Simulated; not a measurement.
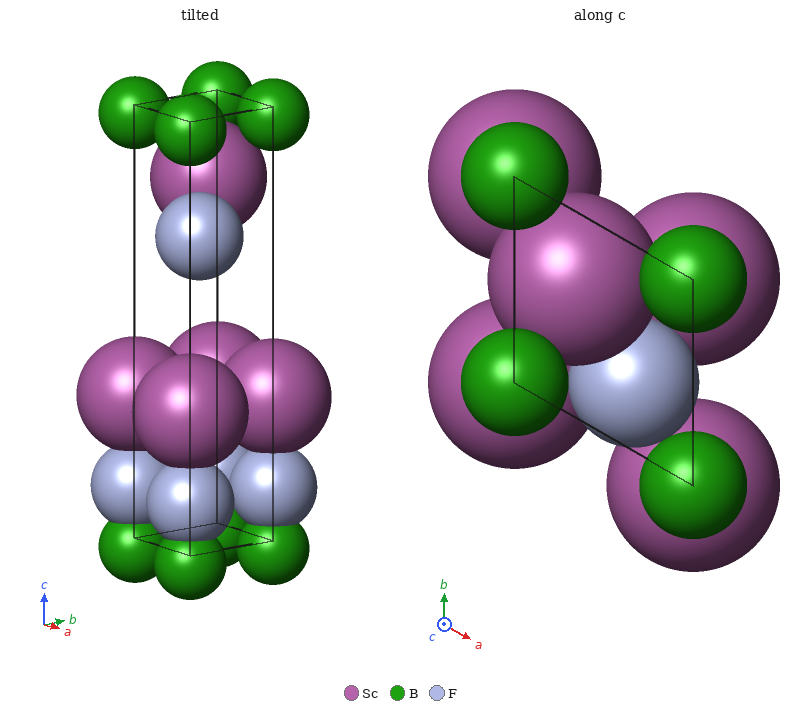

Shown here is a space-filling view of the crystal, taken slightly off an axis and along the c axis. One conventional unit cell is framed, with atoms on its boundary repeated. Cell: a = 3.21 Å, b = 3.21 Å, c = 10.10 Å, α = 90.00°, β = 90.00°, γ = 120.00°.

The model was built from a structure type filled with these elements by a generator (whether the compound takes this form wasn't checked). Earlier steps of the study, as a rule a relaxation of our own, may have changed the cell and positions, so they can lie some per cent off the listed ones. It was run through an electronic-structure code as a DFT input.

> Caption:

The material is Sc$_{2}$BF$_{2}$. Symmetry: P3m1 (No. 156), primitive hexagonal lattice. With Z = 1, the cell contains 2 Sc, 1 B, 2 F. Every B atom has three Sc and one F (about 2.4 Å to Sc, 1.4 Å to F) as neighbours. Sc takes two kinds of site: 1a with one F at about 2.1 Å; 1b with three B and three F in a distorted octahedral arrangement (about 2.4 Å to B, 2.2 Å to F). F takes two kinds of site: 1a with one Sc and one B in a nearly linear arrangement (about 2.1 Å to Sc, 1.4 Å to B); 1c with three Sc in a trigonal pyramidal arrangement at about 2.2 Å.

Results below were computed with an electronic-structure code, DFT PBE, scalar-relativistic, plane waves, PAW; the settings were wavefunction cutoff 420 eV, k-points on a 12×12×4 grid, Gaussian smearing of 0.1 eV, no spin polarisation.

> Is it conducting or gapped at this level?

A metal: bands cross the Fermi level.

> Give the Bader charge of each element.

Sc +0.36 to +1.60 e; B -0.22 e; F -0.90 to -0.83 e.

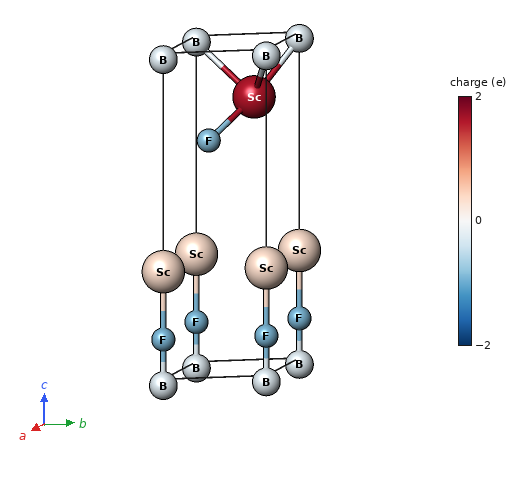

The atoms coloured by those charges. The run's cell of 5 atoms is drawn.

> Does the calculation find this structure at rest?

Yes. All forces vanish to within 0.01 eV/Å. The pressure is 0.0 GPa, close to zero.

Timing: the PBE single point behind this (5 atoms in its input) took 3.5 min (wall time) on one thread of Intel Xeon at 2.5 GHz (Skylake/Cascade Lake), with a peak memory of 0.54 GiB. The command was `dft run input.yaml --threads 1 --pin off --max-ram 2560MiB --backend cpu --events-out ev --progress --plain --runs-dir out`. The host was shared, so the time is rough. The program was a development build.
